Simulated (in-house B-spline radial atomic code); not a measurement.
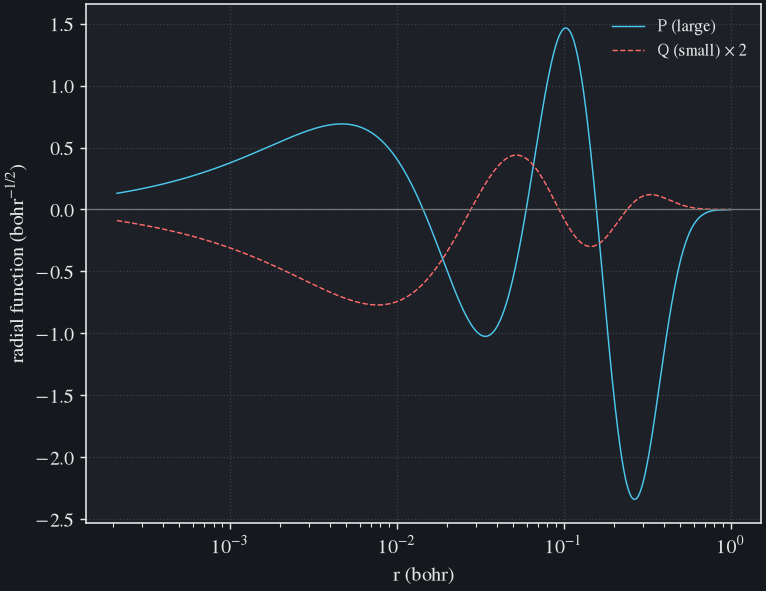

The americium ion Am⁶⁵⁺; electrons: 2s2 2p6 3s2 3p6 3d10 4s2 4p2 (open shells shared over both j by 2j + 1). All numbers are computed, not measured: Dirac-Hartree-Fock, average of configuration, Fermi nucleus, basis-set limit (an in-house B-spline radial code).

The plot shows the large and small radial components of the 4s1/2 spinor.

Describe it and give its main numbers.

Answer. The spinor has κ = −1: the large component has l = 0 and 3 radial nodes (r = 0.0144, 0.0597 and 0.157 bohr), the small one has l = 1. The small component carries 0.56 % of the norm; ⟨r⟩ = 0.267 bohr and the eigenvalue is −5080 eV.

Timing: the run behind this took 0.67 s of wall time on one thread (processor not recorded).
